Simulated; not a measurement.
# Band structure of 1T-PtTe₂ monolayer in an electric field

1T-PtTe₂ monolayer; a = 3.973 Å in the plane. A PBE calculation by the program (a plane-wave cutoff of 420 eV and 12 × 12 × 1 k-points). The field stands at right angles to the layer. Each panel has its zero at its own valence-band top.

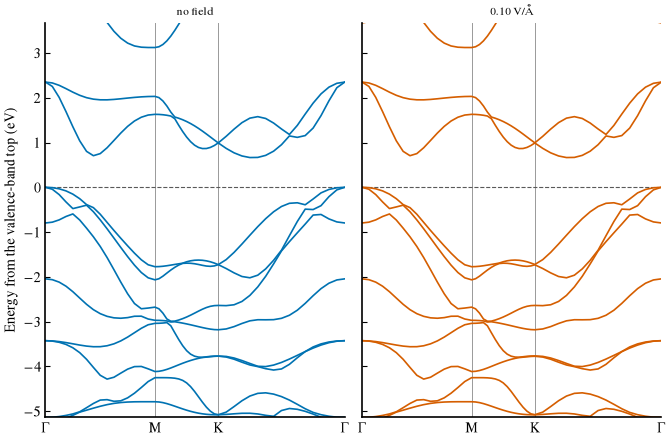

| field | gap on the path (eV) | smallest vertical gap (eV) | valence top | conduction bottom |
| --- | --- | --- | --- | --- |
| no field | 0.66 | 1.16 | Γ | between K and Γ (about 25 % of the way from K) |
| 0.10 V/Å | 0.66 | 1.16 | Γ | between K and Γ (about 25 % of the way from K) |

The gap on this path changes by less than 0.01 eV. Spin–orbit coupling is left out.

What the underlying runs cost (PBE-D3(BJ), Te2Pt, 3 atoms, k-mesh 12×12×1, cutoff 420 eV), all on 2 threads of Intel Xeon Platinum 8559C (Emerald Rapids), shared host:

| run | wall time |
| --- | --- |
| SCF, bands and DOS | 9.8 s |
| SCF and bands | 9.9 s |
